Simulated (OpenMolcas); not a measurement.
# Si2H6O (disiloxane) at 6 levels

Wanted: a comparison of 6 runs (HF/cc-pVDZ, B3LYP/6-31G*, BHLYP/cc-pVDZ, BLYP/cc-pVDZ, TPSS/cc-pVDZ, MP2/cc-pVDZ) of Si2H6O (disiloxane). 

The calculation is run with OpenMolcas 26.06.

### 1 The molecule

Si2H6O has 9 atoms, charge 0, and is taken as a singlet. SMILES: `[SiH3]O[SiH3]`. One bond was lengthened or shortened from a relaxed shape.

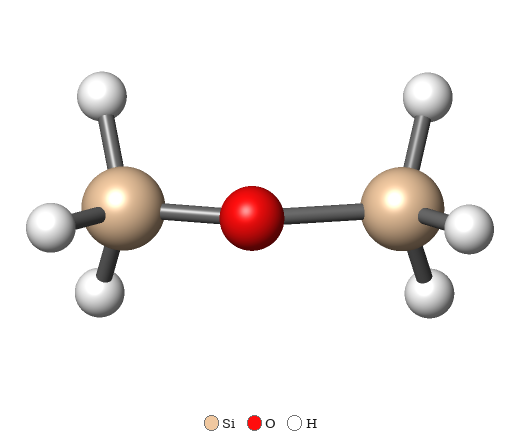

Viewed from a chosen angle; silicon light orange, oxygen red, hydrogen white.

### 2 The energy at HF/cc-pVDZ (run 1)

Contents of calc.input:

```
&GATEWAY
 BasLib=$CurrDir
 Coord
 9
 bohr
 Si    -1.66420810     2.26182643    -1.92872629
 O      0.80417295     0.17194618    -0.46370100
 Si     1.46561489    -1.96306640     1.66626601
 H     -3.69940534     0.70076147    -3.07416489
 H     -0.43654752     3.81094831    -3.91426153
 H     -2.79025810     3.94387165     0.01929788
 H      4.20326113    -2.53814785     1.51179980
 H     -0.01759335    -4.30026077     1.18822199
 H      0.84714532    -0.99752973     4.23092672
 Basis=cc-pVDZ
 Group=NoSym

&SEWARD

&SCF
 Thresholds=1e-10 1e-07 1e-07 1e-05
 PrOrbitals=0
```

The basis set cc-pVDZ is read from a file made from the Basis Set Exchange's data (not shown).

Started as:

```console
$ export MOLCAS_MEM=1860
$ pymolcas calc.input > calc.log
```

The program printed:

```text
--- Start Module: gateway ---
[...]
--- Stop Module: gateway /rc=_RC_ALL_IS_WELL_ ---
--- Start Module: seward ---
[...]
      Basis functions           80
--- Stop Module: seward /rc=_RC_ALL_IS_WELL_ ---
[...]
--- Start Module: scf ---
[...]
       Convergence after  13 Iterations
[...]
::    Total SCF energy                               -656.2657872483
[...]
      Total spin, S                                     0.0000000000
[...]
      Total electronic charge=   42.000000
      Total            charge=   -0.000000
[...]
      Dipole Moment (debye):
      Origin of the operator (angstrom)=    0.0366    0.0796   -0.1004
                   X= -1.3532E+00               Y=  9.2193E-01               Z= -5.5435E-01           Total=  1.7287E+00
      Quadrupole Moment (debye*angstrom):
[...]
--- Stop Module: scf /rc=_RC_ALL_IS_WELL_ ---
[...]
```

It took 4.8 s on 1 thread of Arm Neoverse V1, shared host; peak memory 0.45 GiB.

### 3 The energy at B3LYP/6-31G(d) (spherical functions) (run 2)

Contents of job.input:

```
* H6OSi2 Kohn-Sham DFT
>>> EXPORT MOLCAS_PRINT=2

&GATEWAY
 BasLib
 $CurrDir
 Coord
 9
 angstrom
 Si      -0.880661       1.196907      -1.020638
 O        0.425550       0.090990      -0.245380
 Si       0.775570      -1.038810       0.881750
 H       -1.957641       0.370827      -1.626778
 H       -0.231011       2.016667      -2.071338
 H       -1.476541       2.087007       0.010212
 H        2.224270      -1.343130       0.800010
 H       -0.009310      -2.275600       0.628780
 H        0.448290      -0.527870       2.238910
 Basis
 6-31Gs
 Group
 NoSym

&SEWARD
 GridInput
 Grid=UltraFine
 End of Grid

&SCF
 KSDFT
 B3LYP
 Thresholds
 1e-10 1e-07 1e-07 1e-05
 PrOrbitals
 1 1
```

The basis set 6-31G* is read from a file made from the Basis Set Exchange's data (not shown).

Started as:

```console
$ export MOLCAS_MEM=1860
$ pymolcas job.input > job.log
```

The program printed:

```text
--- Start Module: gateway ---
[...]
--- Stop Module: gateway /rc=_RC_ALL_IS_WELL_ ---
--- Start Module: seward ---
[...]
      Basis functions           62
--- Stop Module: seward /rc=_RC_ALL_IS_WELL_ ---
[...]
--- Start Module: scf ---
[...]
       Convergence after  12 Iterations
[...]
::    Total KS-DFT energy                            -657.8560947028
[...]
      Total spin, S                                     0.0000000000
[...]
      Total electronic charge=   42.000000
      Total            charge=   -0.000000
[...]
      Dipole Moment (debye):
      Origin of the operator (angstrom)=    0.0366    0.0796   -0.1004
                   X= -1.2507E+00               Y=  8.5639E-01               Z= -5.1706E-01           Total=  1.6016E+00
      Quadrupole Moment (debye*angstrom):
[...]
--- Stop Module: scf /rc=_RC_ALL_IS_WELL_ ---
[...]
```

Run time: 16 s. Hardware: 1 thread of Arm Neoverse V1, shared host; peak memory 0.4 GiB.

Runs 3 to 5 aren't shown in full; the table further down has their settings and results.

### 4 The energy at MP2/cc-pVDZ (run 6)

Contents of mol.inp:

```
&GATEWAY
 BasLib = $CurrDir
 Coord
 9
 angstrom
 Si      -0.880661       1.196907      -1.020638
 O        0.425550       0.090990      -0.245380
 Si       0.775570      -1.038810       0.881750
 H       -1.957641       0.370827      -1.626778
 H       -0.231011       2.016667      -2.071338
 H       -1.476541       2.087007       0.010212
 H        2.224270      -1.343130       0.800010
 H       -0.009310      -2.275600       0.628780
 H        0.448290      -0.527870       2.238910
 Basis = cc-pVDZ
 Group = NoSym

&SEWARD

&SCF
 Thresholds = 1e-10 1e-07 1e-07 1e-05
 PrOrbitals = 1 1

&MBPT2
 Frozen = 11
```

The basis set cc-pVDZ is read from a file made from the Basis Set Exchange's data (not shown).

Started as:

```console
$ export MOLCAS_MEM=1860
$ pymolcas mol.inp > mol.log
```

The program printed:

```text
--- Start Module: gateway ---
[...]
--- Stop Module: gateway /rc=_RC_ALL_IS_WELL_ ---
[...]
      Basis functions           80
[...]
--- Start Module: scf ---
[...]
       Convergence after  14 Iterations
[...]
::    Total SCF energy                               -656.2657872479
[...]
      Total spin, S                                     0.0000000000
[...]
      Total electronic charge=   42.000000
      Total            charge=   -0.000000
[...]
      Dipole Moment (debye):
      Origin of the operator (angstrom)=    0.0366    0.0796   -0.1004
                   X= -1.3532E+00               Y=  9.2193E-01               Z= -5.5435E-01           Total=  1.7287E+00
      Quadrupole Moment (debye*angstrom):
[...]
--- Stop Module: scf /rc=_RC_ALL_IS_WELL_ ---
[...]
--- Start Module: mbpt2 ---
[...]
WARNING!
Default frozen orbitals as non valence orbitals is overwritten by user input.
Default values:   5
[...]
       Reference weight ( Cref**2 )         =        0.87953
::    Total MBPT2 energy                             -656.6593770707
[...]
      Total MBPT2 calculations                           0.18      0.19
--- Stop Module: mbpt2 /rc=_RC_ALL_IS_WELL_ ---
[...]
```

It took 5.4 s on 1 thread of Arm Neoverse V1, shared host; peak memory 0.45 GiB.

### 5 The series

```
run                               level  integration grid  frozen core orbitals  energy (Eh)  dipole moment (D) of the reference  HOMO energy (eV)  LUMO energy (eV)  wall time
  1                          HF/cc-pVDZ                 –                     –  -656.265787                                1.73            -11.83              3.20      4.8 s
  2  B3LYP/6-31G* (spherical functions)         UltraFine                     –  -657.856095                                1.60             -7.86             -0.56       16 s
  3                       BHLYP/cc-pVDZ         UltraFine                     –  -657.808058                                1.64             -9.55              0.67       23 s
  4                        BLYP/cc-pVDZ         UltraFine                     –  -657.806230                                1.49             -6.54             -1.15       29 s
  5                        TPSS/cc-pVDZ         UltraFine                     –  -657.916304                                1.50             -6.87             -1.12       44 s
  6                         MP2/cc-pVDZ                 –                    11  -656.659377                                1.73            -11.83              3.20      5.4 s
```

### 6 Summary of results

```
                                           quantity          value
                                run 6: total energy  -656.65938 Eh
          run 6: dipole moment (mean-field density)         1.73 D
         run 6: HOMO energy (Hartree–Fock orbitals)      -11.83 eV
         run 6: LUMO energy (Hartree–Fock orbitals)        3.20 eV
       run 6: HOMO–LUMO gap (Hartree–Fock orbitals)       15.03 eV
run 6: correlation energy (11 core orbitals frozen)     -393.6 mEh
```

What this shows: Over runs 1, 2, 3, 4, 5 the dipole moment (its size) runs from 1.49 D (BLYP/cc-pVDZ) to 1.73 D (HF/cc-pVDZ). Over runs 1, 2, 3, 4, 5 the HOMO–LUMO gap runs from 5.38 eV (BLYP/cc-pVDZ) to 15.03 eV (HF/cc-pVDZ). Exact exchange widens orbital gaps. Totals of different functionals can't be ranked against each other. All runs together took 2 min, the longest 44 s.
